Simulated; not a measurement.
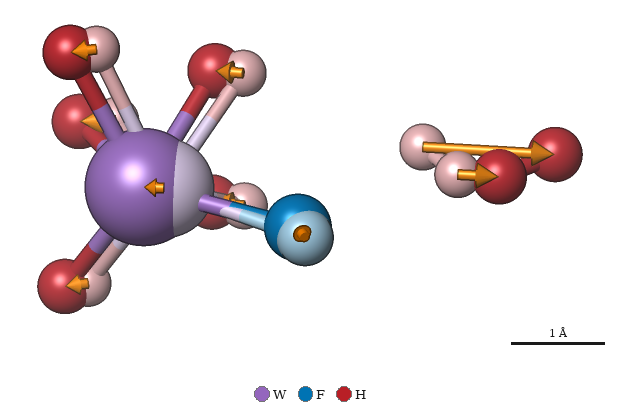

This is a relaxation of WH7F. The starting structure is drawn faded, the final one solid; orange arrows show the displacements, at their true length. The two geometries are superimposed by the best rigid fit.

A ball-and-stick model, seen at a tilt.

The run was meant to prepare an end point of a later path (reaction) calculation, from a guessed geometry; whether the relaxed structure still is that end point isn't judged here.

Computed with an electronic-structure code, RKS PBE0-D4/def2-SVP.

Input file:
```yaml
crystal:
  periodic: [false, false, false]
  atoms:
    - { symbol: W, position_ang: [-0.412923, -0.421537, 0.337446] }
    - { symbol: F, position_ang: [0.107117, 0.070228, 2.062306] }
    - { symbol: H, position_ang: [1.106808, -0.040112, -0.149743] }
    - { symbol: H, position_ang: [-0.046627, 1.089949, -0.179143] }
    - { symbol: H, position_ang: [-1.711332, 0.330471, -0.450095] }
    - { symbol: H, position_ang: [0.278671, -1.73465, -0.483374] }
    - { symbol: H, position_ang: [-0.107667, -0.146921, -1.292006] }
    - { symbol: H, position_ang: [1.543257, 1.632585, 1.092287] }
    - { symbol: H, position_ang: [1.547097, 1.620586, 1.809522] }
basis:
  gaussian: { orbitals: def2-SVP }
hamiltonian:
  xc: pbe0
  dispersion: d4
relax:
  f_tol: 0.03
  max_steps: 50
```

Run as
```bash
dft run input.yaml --threads 1 --pin off --max-ram 2048MiB --backend cpu --events-out ev --progress --plain --runs-dir out
```

> Atoms of which element are displaced furthest, and by how much?

Hydrogen: up to 1.45 Å, against 0.23 Å for fluorine.

> What happened in the run?

The atom that moves furthest after the best rigid fit is H8 (1.45 Å). By element the largest moves are H 1.45 Å, F 0.23 Å, W 0.22 Å. Near-neighbour distances that change, for instance: W1–H8 2.935 → 4.501 Å, H8–H9 0.717 → 0.761 Å, W1–F2 1.867 → 1.890 Å, W1–H7 1.680 → 1.676 Å. Among the angles between lasting bonds that change: F2–W1–H4 89.2° → 86.5°. After 17 accepted moves (19 points after the start) the energy has fallen by 6.67 kcal/mol. The largest force component goes from 1.7 to 0.029 eV/Å. The line search rejected the trial steps at points 10, 14 of the run, counted from 0. The forces were under the threshold at step 11 (counted from 0), but the run went on from there. The run took 52 s on 1 thread of Arm Neoverse V2 (shared host), peak memory 0.15 GiB.
